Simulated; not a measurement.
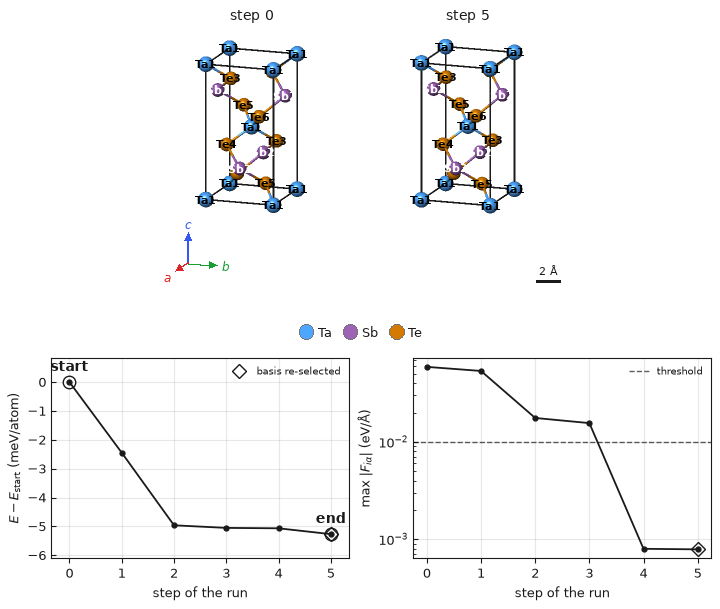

First and last geometry of a relaxation of crystalline TaSbTe4 (built on the InPS4-82 type type), with the history of the run. The picture is a ball-and-stick view of the conventional cell (2 times the calculation's cell), seen slightly off an axis. Lengths and directions refer to the drawn axes.

Method: DFT, r2SCAN+rVV10, plane waves, PAW.

Input file:
```yaml
crystal:
  lattice:
    - [-3.0259423716, 3.0259423716, 5.8868284618]
    - [3.0259423716, -3.0259423716, 5.8868284618]
    - [3.0259423716, 3.0259423716, -5.8868284618]
  atoms:
    - { symbol: Ta, position: [0.0, 0.0, 0.0] }
    - { symbol: Sb, position: [0.75, 0.25, 0.5] }
    - { symbol: Te, position: [0.1756735321, 0.6657378265, 1.0777512269] }
    - { symbol: Te, position: [0.5879865995, 0.0979223052, -0.0777512269] }
    - { symbol: Te, position: [0.9020776948, 0.8243264679, 0.4900642943] }
    - { symbol: Te, position: [0.3342621735, 0.4120134005, 0.5099357057] }
kpoints:
  mp_grid: { grid: [6, 6, 6] }
hamiltonian:
  xc: r2scan
  dispersion: rvv10
scf:
  occupations: { method: fermi_dirac, width: 0.03 }
relax:
  f_tol: 0.01
  cell: {}
  max_steps: 120
output:
  write_density: true
  write_potential: true
  elf: true
  volumetric_format: npy
```

Command:
```bash
dft run input.yaml --threads 2 --pin off --max-ram 2211MiB --backend cpu --events-out ev --progress --plain --runs-dir out
```

> Did the run converge, and what did it change?

It converged. The largest moves relative to the cell, 0.067 Å, are those of Te3, Te4, Te5 and Te6. Te6 goes roughly along [−3 1 0]. Ta and Sb stay in place. The drawn cell changes as follows: a = b 6.052 → 6.166 Å (+1.9 %), c 11.774 → 11.909 Å (+1.2 %); the volume changes by +5.0 %. Some distances before and after: Ta1–Te3 2.609 → 2.614 Å. The space group stays I-4 (No. 82). Over 4 accepted moves (5 points after the start) the energy falls by 5.3 meV per atom. Largest force component: 0.059 eV/Å at the start, 0.00079 eV/Å at the end. The pressure goes from 0.82 to 0.00 GPa. The SCF was repeated once at an unchanged geometry on a basis and grid sized afresh for the cell, which shifted the energy by 0.2 meV per atom at most. The run took 6.9 min on 2 threads of Arm Neoverse V2, with other jobs on the host, peak memory 1.8 GiB.

```tsv
step	E − E(0), meV/atom	largest force component, eV/Å	pressure, GPa	volume, Å³/atom	note
0	0.00	0.0589	0.82	35.934	
1	-2.45	0.0534	-0.30	38.971	
2	-4.96	0.0176	-0.14	37.936	
3	-5.05	0.0156	0.08	37.677	
4	-5.07	0.0008	0.00	37.733	
5	-5.27	0.0008	0.00	37.733	same geometry, new basis
```
